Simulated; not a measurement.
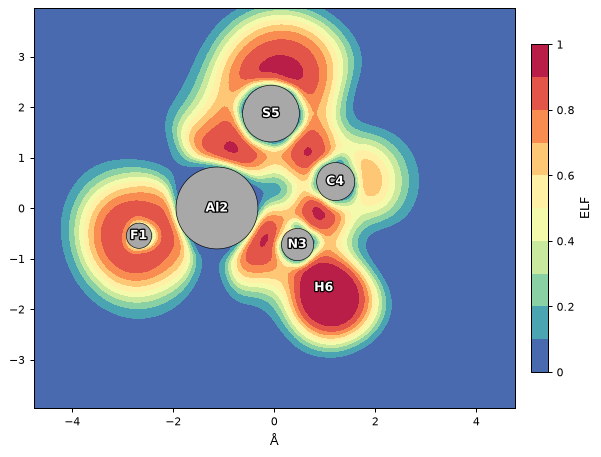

Figure. CH$_{3}$AlFNS (SMILES [F][Al]1[NH]C[S]1). ELF on the plane of atoms Al2, S5 and C4. Grey discs cover the atomic cores.

Geometry: PBE0-D4/def2-TZVP.

All numbers below come from RKS PBE0-D4/def2-TZVPP.

```xyz
8

F    -2.4469   -1.5716    0.9116
Al   -1.1304   -0.8533    0.2520
N    -0.0455    0.4471    0.7023
C     0.8069    0.3760   -0.4768
S     0.1006   -0.9974   -1.5090
H     0.1800    1.1418    1.3916
H     0.7840    1.2869   -1.0819
H     1.8432    0.1135   -0.2455
```

Q: Interpret the plot.

A:
- The plane passes through F, Al, N, C, S and H nuclei.
- C–N (1.46 Å): the ELF peaks at about 0.90 between the atoms, as expected for localised, covalent bonding.
- Al–F (1.64 Å): the ELF peaks at about 0.85 in the valence shell of F, 0.6 Å from its nucleus, and is about 0.35 at the midpoint.
- Al–N (1.75 Å): the ELF peaks at about 0.90 in the valence shell of N, 0.6 Å from its nucleus, and is about 0.60 at the midpoint.
- C–S (1.86 Å): the ELF peaks at about 0.90 between the atoms (a shared electron pair).
- Al–S (2.15 Å): the ELF peaks at about 0.85 in the valence shell of S, 0.9 Å from its nucleus, and is about 0.85 at the midpoint.
- The ELF also peaks beside F1 and S5, away from the bonds: lone-pair regions.

The PBE0-D4/def2-TZVPP single point behind this (8 atoms in its input) needed 4 s (wall time) on 2 threads of Arm Neoverse V2. Command: `dft run in.yaml --threads 2 --pin off --events-out ev --progress --plain --max-ram 4352MiB`. The host was shared, so the time is rough. The program was a development build.
